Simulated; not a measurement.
**GaP (slab): density, localisation and related maps**

Input file:

```
crystal:
  lattice:
    - [3.881207903, 0.0, 0.0]
    - [-1.9406039515, 3.3612246414, 0.0]
    - [0.0, 0.0, 18.2936108563]
  atoms:
    - { symbol: Ga, position: [0.3333333333, 0.6666666667, 0.2676784516] }
    - { symbol: P, position: [0.6666666667, 0.3333333333, 0.2459875218] }
    - { symbol: Ga, position: [0.8888888889, 0.1111111111, 0.5714350731] }
    - { symbol: P, position: [1.2222222222, -0.2222222222, 0.5497441433] }
basis:
  ecutwfc: 420
kpoints:
  mp_grid: { grid: [9, 9, 1] }
hamiltonian:
  xc: pbe
  pseudopotentials: { kind: paw, paw: { folder: soft_1 } }
  dispersion: d3bj
scf:
  occupations: { method: gaussian, width: 0.05 }
output:
  forces: true
  eigenvalues: true
  write_density: true
  write_potential: true
  elf: true
  volumetric_format: npy
efield:
  axis: 3
  dipole_correction: true
  ramp_width: 0.04
```

Launched as:

```sh
dft run input.yaml --threads 1 --pin off --max-ram 3072MiB --backend cpu --events-out ev --progress --plain --runs-dir out
```

A point of a scan over the structure, not its minimum; PAW files of the earlier set (soft_1).

The calculation used DFT PBE+D3(BJ), scalar-relativistic, plane waves, PAW.

Core electrons are frozen (PAW), and the valence fields are smoothed inside the atomic spheres.

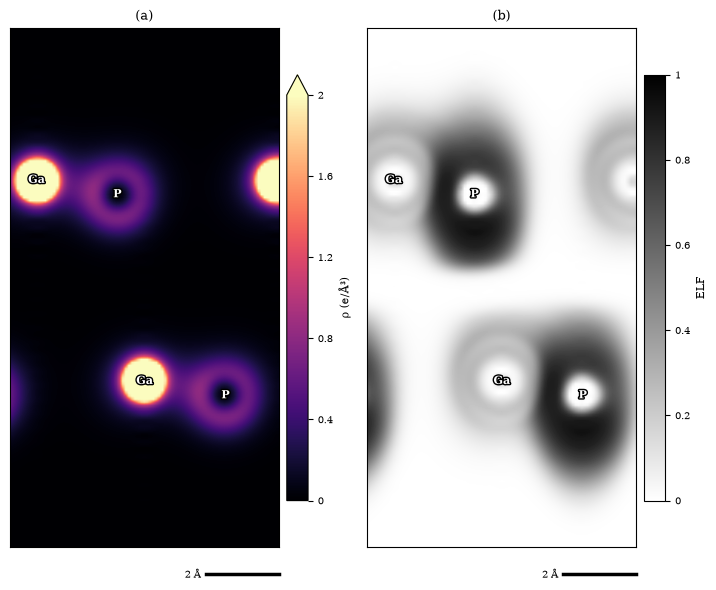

Figure 1. (a) valence charge density (pseudo); (b) electron localisation function on the (110) plane of the calculation cell, a cut from vacuum to vacuum.

**Describe what can be read from this map.**

The plane passes through Ga and P nuclei.
Ga–P (2.28 Å): ρ at the midpoint is about 0.62 e/Å³; the ELF peaks at about 0.90 in the valence shell of P, 0.9 Å from its nucleus, and is about 0.75 at the midpoint.
The density dies away to nearly zero in the vacuum.
The ELF also peaks beside P, away from the bonds: lone-pair regions.

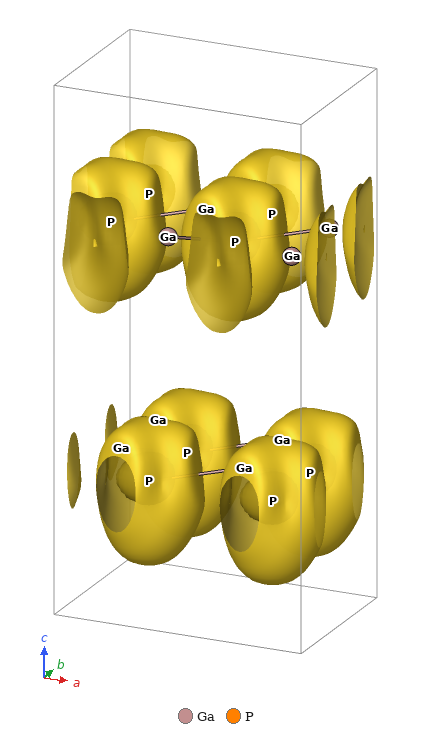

Figure 2. Isosurface of the ELF at 0.65 (yellow), seen slightly off an axis. Core shells and regions of very low density are left out. Sticks mark near contacts.

**Describe the localisation domains.**

At this value the surface marks out two regions on P in which the atom's valence shell and bonds are merged, counted in one cell of 4 atoms. Counts are for one cell; the picture repeats the cell along the surface.

**Does the calculation make it a metal, or give it a gap?**

It is gapped, with a Kohn–Sham gap of 0.94 eV on the k-point mesh, an upper bound to the gap of this method.

Cost: the PBE+D3(BJ) single point behind this (4 atoms in its input) took 32 s of wall time on one thread of Arm Neoverse N1, with a peak memory of 0.42 GiB. The host was shared with other jobs. The program was a development build.
